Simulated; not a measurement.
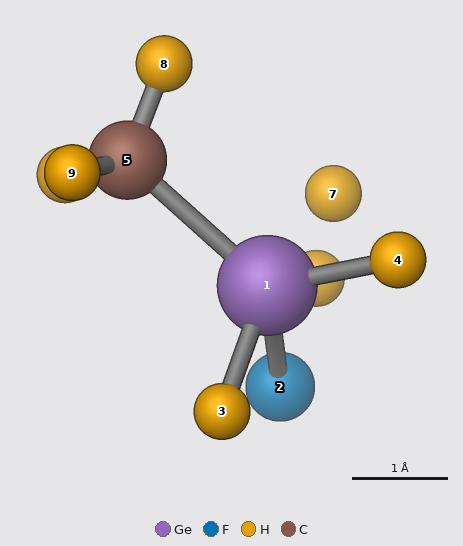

The input geometry (ball-and-stick view, seen at a tilt; atoms are numbered from 1 in the order of the input). Sticks mark near contacts. Bond lengths as drawn: C–Ge 1.98 Å, C–H 1.09 Å, F–Ge 2.11 Å and Ge–H 1.52 to 1.53 Å.

# Run report: CH₇FGe, geometry relaxation

System: CH₇FGe.
Method: UKS PBE0/def2-SVP.

The input holds or restrains some coordinates. It belongs to a series of runs on one base structure; here: pulled along the bonds that form and break, towards end A. Figures and captions count atoms from 1; the log counts them from 0 in places.

### Input
```yaml
crystal:
  periodic: [false, false, false]
  atoms:
    - { symbol: Ge, position_ang: [-0.2078, -0.6857, 0.2955] }
    - { symbol: F, position_ang: [1.6676, -1.3581, -0.3855] }
    - { symbol: H, position_ang: [-0.7764, -1.8492, -0.5186] }
    - { symbol: H, position_ang: [-0.4128, -1.0334, 1.7564] }
    - { symbol: C, position_ang: [-0.7935, 1.028, -0.4972] }
    - { symbol: H, position_ang: [1.8037, -0.4165, 0.3656] }
    - { symbol: H, position_ang: [1.4184, 0.2677, 0.9512] }
    - { symbol: H, position_ang: [-0.7497, 1.83, 0.2344] }
    - { symbol: H, position_ang: [-1.809, 0.9339, -0.8732] }
    - { symbol: H, position_ang: [-0.1405, 1.2834, -1.3285] }
magnetization:
  spin_polarized: true
basis:
  gaussian: { orbitals: def2-SVP }
hamiltonian:
  xc: pbe0
relax:
  f_tol: 0.15
  max_steps: 25
  restrain:
    - { distance: [0, 6], at: 2.81, k: 30.0 }
    - { distance: [5, 1], at: 2.18, k: 30.0 }
    - { distance: [0, 1], at: 1.77, k: 30.0 }
    - { distance: [5, 6], at: 0.62, k: 30.0 }
output:
  orbitals: {}
```

Command:
```bash
dft run input.yaml --threads 4 --pin off --max-ram 5120MiB --backend cpu --events-out ev --progress --plain --runs-dir out
```

### The program's output
```
The last accepted step is kept in [file] (removed where the run ends without a failure and the disk answers)
Engine: dft, aarch64-unknown-linux-gnu
Functional definition: PBE0
  parameter a = 0.25
  parameter kappa = 0.804
  parameter beta = 0.06672455060314922
  exchange = (1 - a)*pbe_x(kappa = kappa, mu = beta*pi^2/3) + a*exact_x
  correlation = pbe_c(beta = beta)
1027 factors; integrals over basis functions are off by at most 3.2e-4 eV
mean field evaluation 1: about -60358.3026 eV, gradient 3.5e1 eV
mean field evaluation 2: about -60353.3259 eV, gradient 5.0e1 eV
mean field evaluation 4: about -60363.2265 eV, gradient 1.9e0 eV
mean field evaluation 8: about -60363.2517 eV, gradient 3.8e-2 eV
mean field -60363.25171043 eV, -2218.3085846767 hartree, gradient 5.4e-5 eV, S^2 0.000000; 0 other end points of the search recorded, 0 dependent functions left out
the calculation of the forces begins
reference -60363.25173665 eV, -2218.3085856403 hartree; 27, 27 occupied and 68, 68 virtual orbitals, 1027 factors
relax step   1: F+E_penalty+E_count = -60363.25171043 eV  Δ(F+E_penalty+E_count) = +0.000e0 eV  max|allowed force component| = 1.157e0 eV/Å  E_restraint = 27.62096275 eV  max|allowed force component, restraints' pulls added| = 3.074e1 eV/Å  Δτ_max = 0.0000 Å  (26 SCF iters, accepted)
  distance Ge 0 - H 6 = 1.9959 Å
  distance H 5 - F 1 = 1.2121 Å
  distance Ge 0 - F 1 = 2.1055 Å
  distance H 5 - H 6 = 0.9795 Å
these checks for a lower state are left out or cut short: starts, cluster_reference, orbital_swaps, neighbouring_geometries, increment
1027 factors; integrals over basis functions are off by at most 3.3e-4 eV
mean field evaluation 16: about -60362.6770 eV, gradient 1.1e1 eV
mean field -60363.67134627 eV, -2218.3240060096 hartree, gradient 1.3e-5 eV, S^2 0.000000; 0 other end points of the search recorded, 0 dependent functions left out
[... from here on the field's lines of each further geometry are left out, up to the last ...]
relax step   2: F+E_penalty+E_count = -60363.67134627 eV  Δ(F+E_penalty+E_count) = -4.196e-1 eV  max|allowed force component| = 2.629e0 eV/Å  E_restraint = 12.26729184 eV  max|allowed force component, restraints' pulls added| = 2.011e1 eV/Å  Δτ_max = 0.1924 Å  (34 SCF iters, accepted)
relax step   3: F+E_penalty+E_count = -60363.84550148 eV  Δ(F+E_penalty+E_count) = -1.742e-1 eV  max|allowed force component| = 3.119e0 eV/Å  E_restraint = 3.71385117 eV  max|allowed force component, restraints' pulls added| = 8.684e0 eV/Å  Δτ_max = 0.1946 Å  (30 SCF iters, accepted)
relax step   4: F+E_penalty+E_count = -60364.41513671 eV  Δ(F+E_penalty+E_count) = -5.696e-1 eV  max|allowed force component| = 3.187e0 eV/Å  E_restraint = 0.19675563 eV  max|allowed force component, restraints' pulls added| = 3.164e0 eV/Å  Δτ_max = 0.1994 Å  (29 SCF iters, accepted)
relax step   5: F+E_penalty+E_count = -60364.85224896 eV  Δ(F+E_penalty+E_count) = -4.371e-1 eV  max|allowed force component| = 2.238e0 eV/Å  E_restraint = 0.08577045 eV  max|allowed force component, restraints' pulls added| = 7.059e-1 eV/Å  Δτ_max = 0.1948 Å  (29 SCF iters, accepted)
relax step   6: F+E_penalty+E_count = -60364.98566876 eV  Δ(F+E_penalty+E_count) = -1.334e-1 eV  max|allowed force component| = 1.576e0 eV/Å  E_restraint = 0.13397934 eV  max|allowed force component, restraints' pulls added| = 7.568e-1 eV/Å  Δτ_max = 0.2000 Å  (28 SCF iters, accepted)
relax step   7: F+E_penalty+E_count = -60365.04963247 eV  Δ(F+E_penalty+E_count) = -6.396e-2 eV  max|allowed force component| = 5.204e-1 eV/Å  E_restraint = 0.25067903 eV  max|allowed force component, restraints' pulls added| = 2.323e0 eV/Å  Δτ_max = 0.1948 Å  (26 SCF iters, rejected (line search))
relax step   8: F+E_penalty+E_count = -60365.00124151 eV  Δ(F+E_penalty+E_count) = -1.557e-2 eV  max|allowed force component| = 1.749e0 eV/Å  E_restraint = 0.10950640 eV  max|allowed force component, restraints' pulls added| = 1.603e-1 eV/Å  Δτ_max = 0.0974 Å  (28 SCF iters, accepted)
the calculation of the forces begins
reference -60365.00143154 eV, -2218.3728857414 hartree; 27, 27 occupied and 68, 68 virtual orbitals, 1027 factors
relax step   9: F+E_penalty+E_count = -60365.00140494 eV  Δ(F+E_penalty+E_count) = -1.634e-4 eV  max|allowed force component| = 1.752e0 eV/Å  E_restraint = 0.10406378 eV  max|allowed force component, restraints' pulls added| = 3.312e-2 eV/Å  Δτ_max = 0.0708 Å  (28 SCF iters, accepted)
```

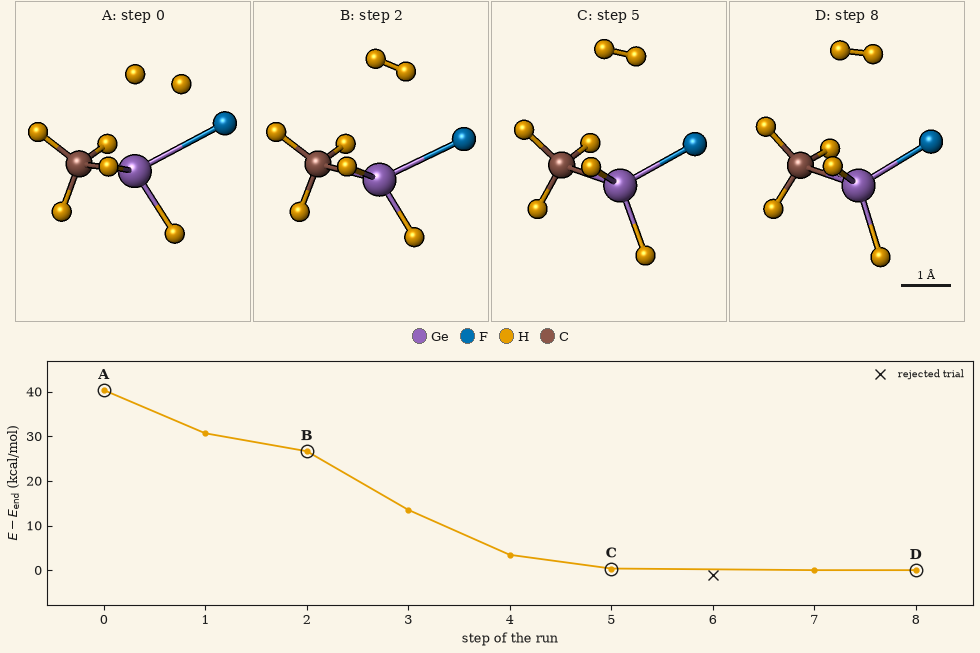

Frames of the restrained relaxation (ball-and-stick view, seen at a tilt) above the curves, on which the letters mark them (the first geometry is step 0 here and step 1 in the log).

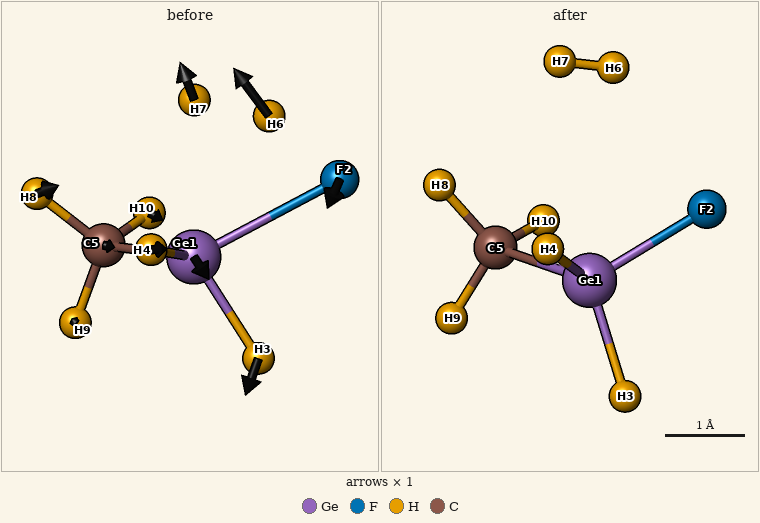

Before (left) and after (right) the restrained relaxation, at one scale (ball-and-stick view, seen at a tilt). The black arrows give the displacements, at true length. Over 8 geometry steps the energy falls by 40.3 kcal/mol. The largest force component goes from 1.2 to 1.8 eV/Å. The line search rejected the trial step at point 6 (counted from 0) and went back. H6 moves most after the best rigid fit: 0.77 Å. By element the largest moves are H 0.77 Å, F 0.44 Å, Ge 0.37 Å, C 0.16 Å. Distances before and after: Ge1–F2 2.105 → 1.763 Å, H6–H7 0.980 → 0.703 Å, Ge1–C5 1.977 → 1.941 Å, Ge1–H4 1.516 → 1.537 Å. New bonds form: H6–H7 (0.98 → 0.70 Å). Among the angles that change: F2–Ge1–H3 85.2° → 104.0°, H4–Ge1–C5 123.0° → 114.6°, F2–Ge1–C5 114.3° → 107.4°. (Atoms are counted from 1 in the order of the input.)

```
  distance Ge 0 - H 6 = 2.8173 Å
  distance H 5 - F 1 = 2.1835 Å
  distance Ge 0 - F 1 = 1.7631 Å
  distance H 5 - H 6 = 0.7026 Å
1027 factors; integrals over basis functions are off by at most 3.6e-4 eV
mean field -60365.00140494 eV, -2218.3728847639 hartree, gradient 8.5e-6 eV, S^2 0.000000; 1 other end points of the search recorded, 0 dependent functions left out
the calculation of the forces begins
reference -60365.00143154 eV, -2218.3728857414 hartree; 27, 27 occupied and 68, 68 virtual orbitals, 1027 factors
Total energy: -60365.00143154 eV, -2218.3728857414 hartree
Atom 0 at    -0.332009    -0.929388     0.053724 Å, force     0.019489    -0.153327    -0.132060 eV/Å
Atom 1 at     1.266565    -1.343729    -0.563880 Å, force    -0.227916    -0.021399     0.008854 eV/Å
Atom 2 at    -1.263372    -1.973359    -0.592396 Å, force     0.007427     0.016117    -0.008948 eV/Å
Atom 3 at    -0.282959    -1.112331     1.578933 Å, force     0.005738    -0.011028     0.000098 eV/Å
Atom 4 at    -0.730436     0.878903    -0.529796 Å, force     0.020739    -0.021630    -0.008742 eV/Å
Atom 5 at     2.037692     0.195897     0.778654 Å, force     1.200910    -1.365925    -1.588071 eV/Å
Atom 6 at     1.708656     0.602919     1.247411 Å, force    -1.007324     1.555651     1.751588 eV/Å
Atom 7 at    -0.495761     1.619101     0.247300 Å, force     0.006580    -0.015956    -0.003973 eV/Å
Atom 8 at    -1.791548     0.967029    -0.803314 Å, force    -0.004740     0.003901    -0.001841 eV/Å
Atom 9 at    -0.116829     1.095058    -1.416536 Å, force    -0.020903     0.013596    -0.016905 eV/Å
Dipole moment:    -0.405832     0.265793     0.098442 e Å
```

### Trajectory as extended XYZ (Å, eV, eV/Å), 9 frames, from step=1 to step=9
```
10
Properties=species:S:1:pos:R:3:forces:R:3 step=1 energy=-60363.25171
Ge   -0.2078   -0.6857    0.2955    1.1567   0.2902  -0.8059
F     1.6676   -1.3581   -0.3855   -0.9774  -0.0307   0.0079
H    -0.7764   -1.8492   -0.5186   -0.0887  -0.1763  -0.2265
H    -0.4128   -1.0334    1.7564   -0.1380   0.0988   0.3678
C    -0.7935    1.0280   -0.4972    0.2114  -0.7067   0.5090
H     1.8037   -0.4165    0.3656   -0.2584   0.6482   0.5508
H     1.4184    0.2677    0.9512    0.1718  -0.2899  -0.2730
H    -0.7497    1.8300    0.2344    0.0500   0.2909   0.3163
H    -1.8090    0.9339   -0.8732   -0.4341  -0.1132  -0.1417
H    -0.1405    1.2834   -1.3285    0.3068  -0.0113  -0.3046
10
Properties=species:S:1:pos:R:3:forces:R:3 step=2 energy=-60363.67135
Ge   -0.2580   -0.7777    0.2170    2.6287   1.0763   0.1463
F     1.5554   -1.4372   -0.4419   -2.4014   0.4486   0.4463
H    -0.7880   -1.8716   -0.5357   -1.3165  -1.6648  -1.2221
H    -0.4140   -1.0321    1.7493    0.1701   0.1959  -0.4486
C    -0.7917    1.0165   -0.4935    0.4512  -0.8223   0.3237
H     1.7971   -0.2673    0.4869    0.3368   0.6569   0.5084
H     1.5981    0.3254    0.9845    0.1783   0.3150   0.2311
H    -0.7484    1.8290    0.2372    0.0739  -0.0496   0.2701
H    -1.8118    0.9333   -0.8741   -0.2842  -0.0936  -0.0806
H    -0.1386    1.2819   -1.3297    0.1632  -0.0623  -0.1746
10
Properties=species:S:1:pos:R:3:forces:R:3 step=3 energy=-60363.84550
Ge   -0.2716   -0.8495    0.1543    2.9198   2.1680   1.2123
F     1.4174   -1.5256   -0.5058   -1.9429   1.1435   0.9341
H    -0.8157   -1.9044   -0.5590   -2.1974  -2.5544  -1.7801
H    -0.4081   -1.0287    1.7359    0.2566   0.1216  -0.9419
C    -0.7850    1.0038   -0.4905    0.3573  -0.9203   0.1004
H     1.8542   -0.1208    0.6015    1.1593  -2.6229  -2.2344
H     1.7053    0.3882    1.0287   -0.6873   3.1193   2.5958
H    -0.7468    1.8247    0.2403    0.1174  -0.3115   0.2363
H    -1.8125    0.9316   -0.8739   -0.0706  -0.0720  -0.0112
H    -0.1371    1.2808   -1.3314    0.0877  -0.0712  -0.1114
10
Properties=species:S:1:pos:R:3:forces:R:3 step=4 energy=-60364.41514
Ge   -0.2848   -0.8924    0.1155    0.5799   0.9280   0.2788
F     1.2495   -1.5653   -0.5364   -0.0187   0.9354   0.6077
H    -0.9236   -1.9937   -0.6212   -1.5144  -0.7002  -0.4671
H    -0.3937   -1.0269    1.6832    0.2383  -0.0034  -0.6312
C    -0.7753    0.9758   -0.4932    0.1905  -0.6660  -0.0235
H     1.9735    0.0023    0.6942    1.0191  -3.0185  -2.5552
H     1.8375    0.5074    1.1186   -0.7581   3.1870   2.6703
H    -0.7394    1.7940    0.2495    0.1487  -0.4758   0.1453
H    -1.8097    0.9242   -0.8748    0.0708  -0.0794   0.0222
H    -0.1340    1.2748   -1.3353    0.0438  -0.1071  -0.0473
10
Properties=species:S:1:pos:R:3:forces:R:3 step=5 energy=-60364.85225
Ge   -0.3159   -0.9067    0.0914   -0.0081   0.0172  -0.8936
F     1.2456   -1.4866   -0.5127   -0.0744   0.4569   0.2632
H    -1.1175   -2.0075   -0.6336   -0.3930   0.2251   0.1702
H    -0.3595   -1.0287    1.6061    0.0878  -0.0996   0.2904
C    -0.7639    0.9309   -0.5109    0.0343  -0.2885   0.0643
H     2.0901    0.0726    0.7424    1.1056  -2.0722  -1.7872
H     1.8473    0.5660    1.1641   -0.9377   2.2376   1.9102
H    -0.6986    1.7043    0.2776    0.0876  -0.3491  -0.0352
H    -1.8048    0.9097   -0.8762    0.0708  -0.0092   0.0103
H    -0.1228    1.2461   -1.3482    0.0272  -0.1181   0.0075
10
Properties=species:S:1:pos:R:3:forces:R:3 step=6 energy=-60364.98567
Ge   -0.3367   -0.9441    0.0765    0.0188   0.0340  -0.4064
F     1.2498   -1.4489   -0.5174   -0.1959   0.2433   0.1194
H    -1.2006   -2.0061   -0.6095   -0.2657  -0.0084   0.0057
H    -0.3479   -1.0845    1.5991    0.0661  -0.0772   0.1348
C    -0.7315    0.8888   -0.5018    0.0925  -0.0793   0.0493
H     2.0076    0.2255    0.6433    0.8062  -1.0748  -1.4224
H     1.7506    0.6175    1.1792   -0.6068   1.2418   1.5757
H    -0.5893    1.6095    0.3218   -0.0132  -0.1563  -0.0857
H    -1.7646    0.9825   -0.8794    0.1323  -0.1074   0.0563
H    -0.0375    1.1599   -1.3117   -0.0342  -0.0156  -0.0266
10
Properties=species:S:1:pos:R:3:forces:R:3 step=7 energy=-60365.04963 accepted=F
Ge   -0.3628   -0.9499    0.0619    0.2919   0.1567  -0.1760
F     1.2522   -1.3771   -0.5134   -0.3305  -0.0180   0.0321
H    -1.2528   -1.9948   -0.6121   -0.1543  -0.0895  -0.0495
H    -0.3508   -1.0978    1.5913    0.0156  -0.0636   0.0101
C    -0.7426    0.8783   -0.5111   -0.0047  -0.0226   0.0471
H     2.1608    0.1769    0.7532    0.3090  -0.3051  -0.2510
H     1.7220    0.6560    1.1176   -0.1637   0.5204   0.4330
H    -0.5902    1.5909    0.3171   -0.0320  -0.1073  -0.1033
H    -1.7795    0.9679   -0.8763    0.1055  -0.0259   0.0483
H    -0.0563    1.1496   -1.3282   -0.0368  -0.0452   0.0092
10
Properties=species:S:1:pos:R:3:forces:R:3 step=8 energy=-60365.00124
Ge   -0.3326   -0.9289    0.0615   -0.0049  -0.2659  -0.1329
F     1.2554   -1.3765   -0.5646   -0.2287   0.0577   0.0448
H    -1.2615   -1.9804   -0.5842    0.0015   0.0664   0.0580
H    -0.2739   -1.0948    1.5957   -0.0110  -0.0077  -0.1320
C    -0.7292    0.8800   -0.5280   -0.0320   0.0121   0.0382
H     2.0212    0.1995    0.7361    1.0596  -1.2969  -1.5988
H     1.7250    0.6029    1.2322   -0.8566   1.4790   1.7490
H    -0.5546    1.6015    0.2826    0.0256   0.0077  -0.0377
H    -1.7763    0.9651   -0.8572    0.0430  -0.0479   0.0140
H    -0.0735    1.1315   -1.3741    0.0035  -0.0045  -0.0026
10
Properties=species:S:1:pos:R:3:forces:R:3 step=9 energy=-60365.00141
Ge   -0.3320   -0.9294    0.0537    0.0195  -0.1533  -0.1321
F     1.2666   -1.3437   -0.5639   -0.2279  -0.0214   0.0089
H    -1.2634   -1.9734   -0.5924    0.0074   0.0161  -0.0089
H    -0.2830   -1.1123    1.5789    0.0057  -0.0110   0.0001
C    -0.7304    0.8789   -0.5298    0.0207  -0.0216  -0.0087
H     2.0377    0.1959    0.7787    1.2009  -1.3659  -1.5881
H     1.7087    0.6029    1.2474   -1.0073   1.5557   1.7516
H    -0.4958    1.6191    0.2473    0.0066  -0.0160  -0.0040
H    -1.7915    0.9670   -0.8033   -0.0047   0.0039  -0.0018
H    -0.1168    1.0951   -1.4165   -0.0209   0.0136  -0.0169
```

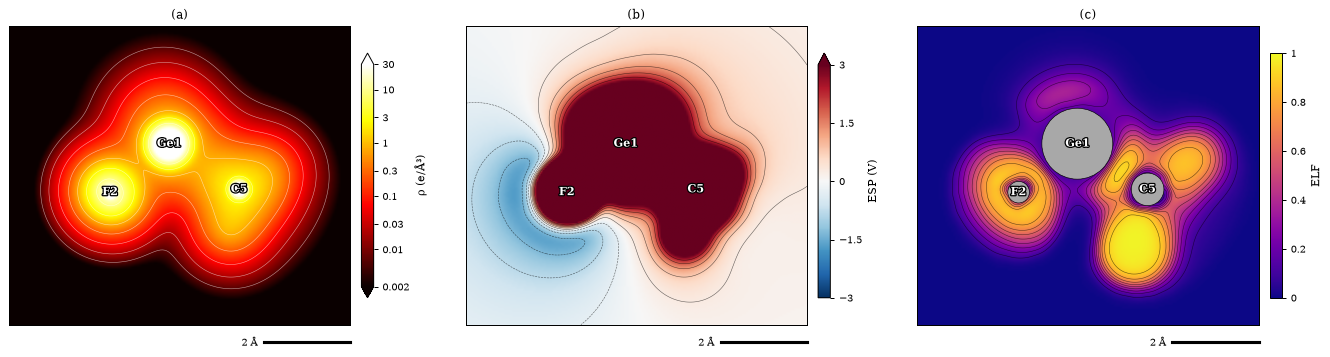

(a) electron density; (b) electrostatic potential; (c) ELF on the plane of atoms F2, Ge1 and C5. Grey discs, where drawn, cover atomic cores. The section cuts through Ge, F and C sites. Ge–F (1.76 Å): ρ is about 0.85 e/Å³ halfway; the ELF peaks at about 0.85 in the valence shell of F, 0.5 Å from its nucleus, and is about 0.20 at the midpoint.

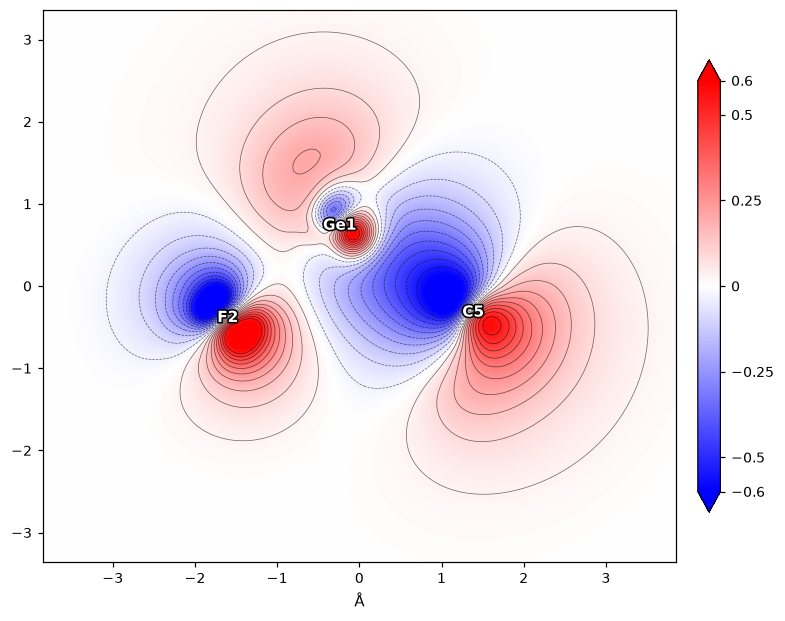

The HOMO (α) on the plane of atoms F2, Ge1 and C5 (values in Å⁻³ᐟ²; the overall sign is arbitrary). It lies mainly on C5 (35 %), Ge1 (25 %), F2 (20 %) and H3 (10 %). Its energy is −9.03 eV.

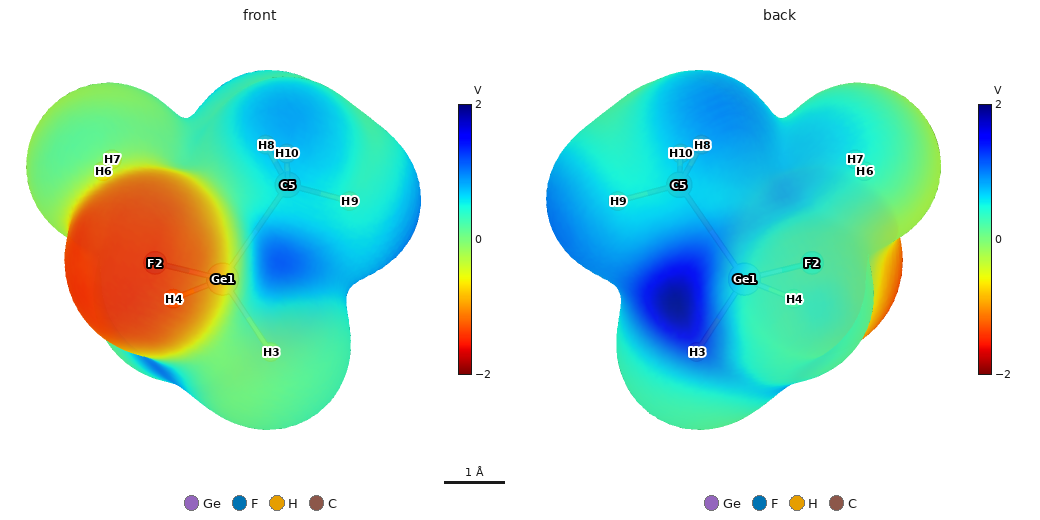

The molecular electrostatic potential painted on the density surface at 0.002 e/bohr³, seen at a tilt and from behind; red is negative and blue positive.

### Summary

| quantity | value |
| --- | --- |
| outcome | converged under the restraints of the input |
| total energy | −60365.0014 eV |
| mean-field energy | −60365.0014 eV |
| largest force (length of the vector) at the end, held atoms and coordinates included | 2.550 eV/Å |
| hardware | 4 threads of Arm Neoverse N1, 98 GiB of memory available, shared host |
| wall time | 32 s (CPU time 1.9 min) |
| peak memory | 0.28 GiB |
